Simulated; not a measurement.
**C5H12O2: density, localisation and related maps**

The calculation's input:

```
crystal:
  periodic: [false, false, false]
  atoms:
    - {symbol: C, position_ang: [1.306005, -1.611186, -0.433306]}
    - {symbol: O, position_ang: [0.913577, -0.635065, 0.501779]}
    - {symbol: C, position_ang: [0.109594, 0.411139, 0.001593]}
    - {symbol: C, position_ang: [0.751064, 1.128191, -1.171736]}
    - {symbol: C, position_ang: [-0.092109, 1.343837, 1.181312]}
    - {symbol: O, position_ang: [-1.107504, -0.092413, -0.504597]}
    - {symbol: C, position_ang: [-1.935533, -0.750426, 0.424155]}
    - {symbol: H, position_ang: [1.691027, -2.455439, 0.139298]}
    - {symbol: H, position_ang: [0.462491, -1.948851, -1.043610]}
    - {symbol: H, position_ang: [2.100821, -1.248146, -1.094833]}
    - {symbol: H, position_ang: [0.161220, 2.007844, -1.430885]}
    - {symbol: H, position_ang: [0.787929, 0.479783, -2.047482]}
    - {symbol: H, position_ang: [1.762797, 1.442867, -0.911649]}
    - {symbol: H, position_ang: [-0.812468, 2.122228, 0.925460]}
    - {symbol: H, position_ang: [0.856824, 1.811276, 1.445679]}
    - {symbol: H, position_ang: [-0.448519, 0.793495, 2.052415]}
    - {symbol: H, position_ang: [-2.445453, -0.044730, 1.089831]}
    - {symbol: H, position_ang: [-2.688602, -1.286837, -0.153799]}
    - {symbol: H, position_ang: [-1.373193, -1.467564, 1.030365]}
basis:
  gaussian: {orbitals: def2-TZVPP}
hamiltonian: {xc: pbe0, dispersion: d4}
output: {orbitals: {seedname: orbitals}}
```

Run with:

```sh
dft run in.yaml --threads 2 --pin off --events-out ev --progress --plain --max-ram 32768MiB --backend cuda --devices 0, --max-vram 18GiB
```

Geometry: PBE0-D4/def2-TZVP.

The calculation used RKS PBE0-D4/def2-TZVPP.

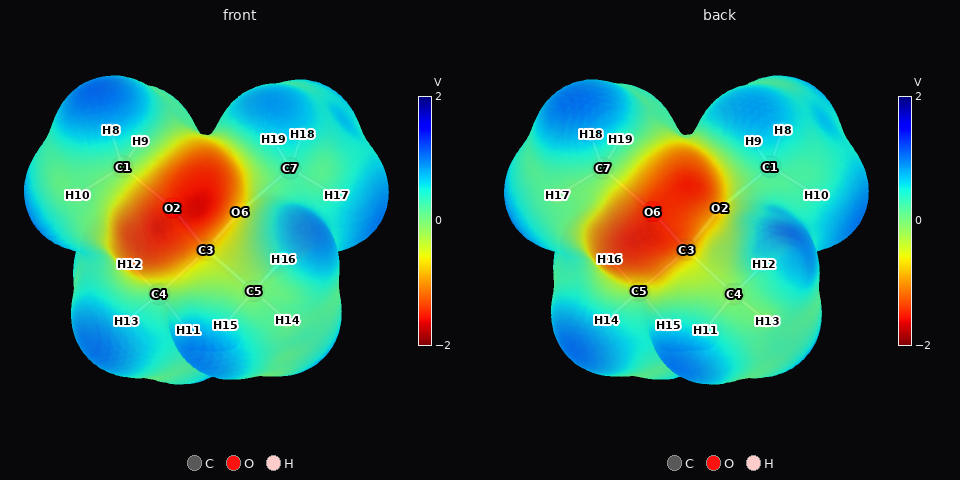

Figure 1. The electrostatic potential painted on the density surface at 0.004 e/bohr³, seen from the front and from behind; red is negative and blue positive.

Where is the surface potential most negative and most positive?

Answer. The most negative region (about −1.6 V, or −37 kcal/mol for a unit charge) lies over O2 and O6, the most positive (about +1.1 V, or +25 kcal/mol for a unit charge) over the H atoms.

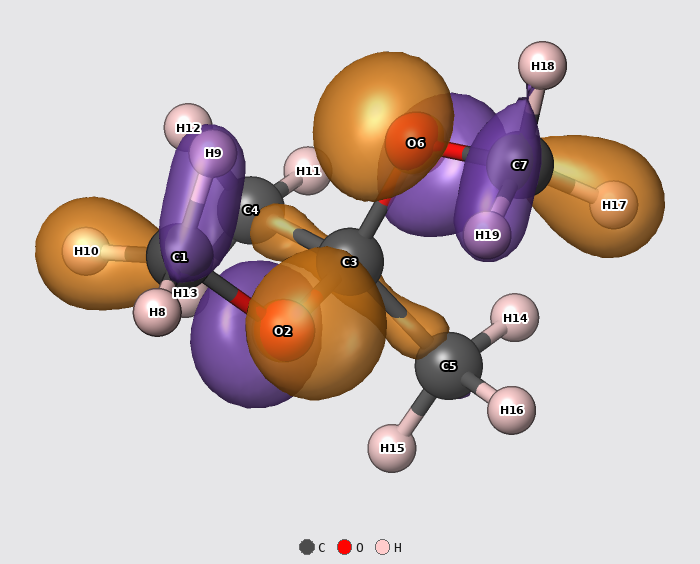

Figure 2. The HOMO−1 at ±0.15 Å⁻³ᐟ² (orange and purple are the two phases), seen from one side.

Describe this orbital and give its energy.

Answer. Its weight (Hirshfeld) is mainly on O2 (about 30 %), O6 (about 30 %), C1 (about 5 %) and C7 (about 5 %). Its energy is −7.77 eV.

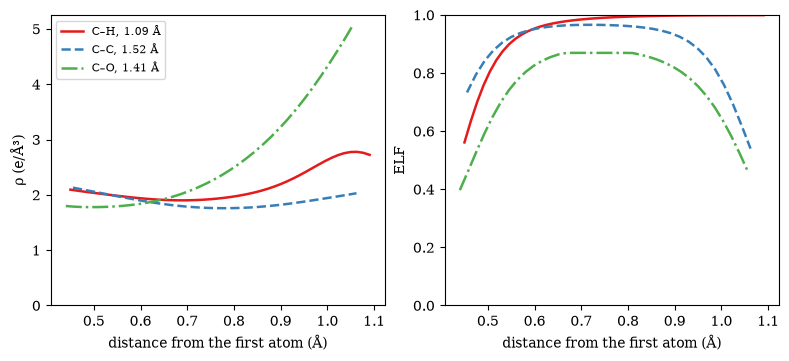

Figure 3. Electron density and electron localisation function along straight lines between neighbouring atoms. The curves leave out the atomic cores.

What can be read from the curves?

Answer. C–H (1.09 Å): ρ at the midpoint is about 2 e/Å³; the ELF climbs to about 1 towards the hydrogen, as it does in any bond to H; a covalent bond by its length.
C–C (1.52 Å): the density is about 1.8 e/Å³ at the midpoint; the ELF peaks at about 0.95 between the atoms: a shared electron pair.
C–O (1.41 Å): ρ is about 2.1 e/Å³ halfway, with its minimum of 1.8 e/Å³ about 0.5 Å from C; the ELF peaks at about 0.85 between the atoms; a polar covalent bond.

Run time: the PBE0-D4/def2-TZVPP single point behind this (19 atoms in its input) took 5.5 s (wall time) on one NVIDIA H100 GPU, with 2 threads of AMD EPYC 7R13. The host and GPU were shared with other jobs. The program was a development build.
